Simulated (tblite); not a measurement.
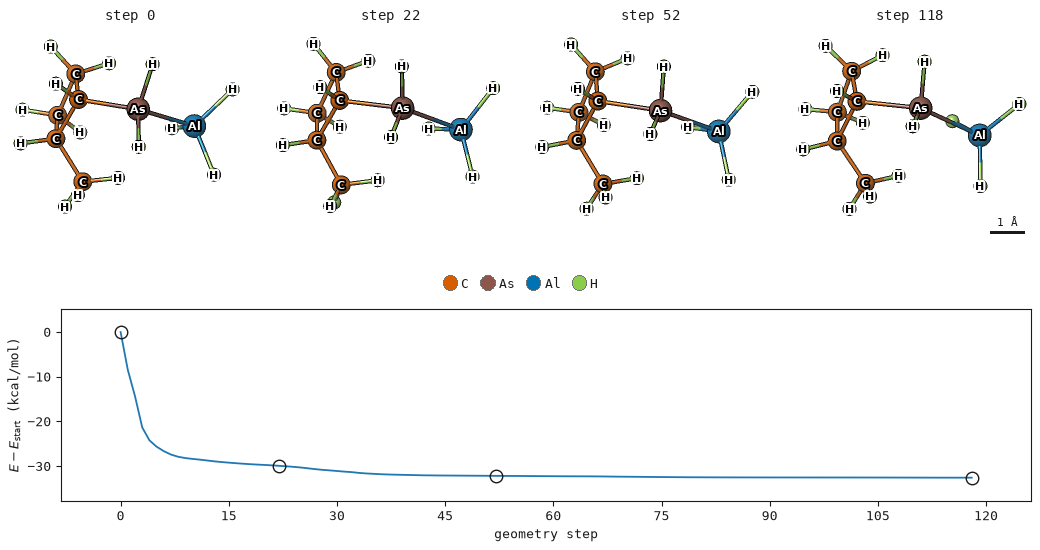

Frames of a relaxation of C$_{5}$H$_{14}$AlAs, marked on the history of the run. Style: ball-and-stick. Shown at a tilt.

These are results of tblite, GFN2-xTB geometry optimisation, gas phase, not measurements. 

Describe the path.

Over 118 geometry steps the energy falls by 32.6 kcal/mol. The largest move after the best rigid fit is that of an H atom, 0.85 Å. By element the largest moves are H 0.85 Å, Al 0.35 Å, C 0.20 Å, As 0.15 Å. Near-neighbour distances that change, for instance: Al–As 2.456 → 2.597 Å, As–H 1.582 → 1.494 Å, As–H 1.566 → 1.499 Å, Al–H 1.613 → 1.573 Å. Among the angles between lasting bonds that change: Al–As–H 109.7° → 127.2°, H–As–H 106.9° → 90.7°, As–Al–H 111.0° → 95.9°. Among other motions, torsion angles change about C–C by about 45°, Al–As by about 25°. From step 0 to 22: an H atom moves most (0.37 Å), energy −29.9 kcal/mol. From step 22 to 52: an H atom moves most (0.55 Å), energy −2.24 kcal/mol. From step 52 to 118: an H atom moves most (0.48 Å), energy −0.41 kcal/mol.

```tsv
step	E − E(0), kcal/mol
0	0.00
1	-8.47
2	-14.37
3	-21.33
4	-24.23
5	-25.65
6	-26.65
7	-27.41
8	-27.90
9	-28.19
10	-28.37
16	-29.34
21	-29.82
27	-30.67
33	-31.49
38	-31.90
44	-32.08
50	-32.14
55	-32.19
61	-32.25
67	-32.30
73	-32.40
78	-32.47
84	-32.50
90	-32.52
95	-32.52
101	-32.53
107	-32.54
112	-32.56
118	-32.57
```

Timing: the GFN2-xTB geometry optimisation behind this (21 atoms in its input) needed 1.8 s (wall time) on one thread of Arm Neoverse N1, with a peak memory of 0.18 GiB. The host was shared with other jobs.
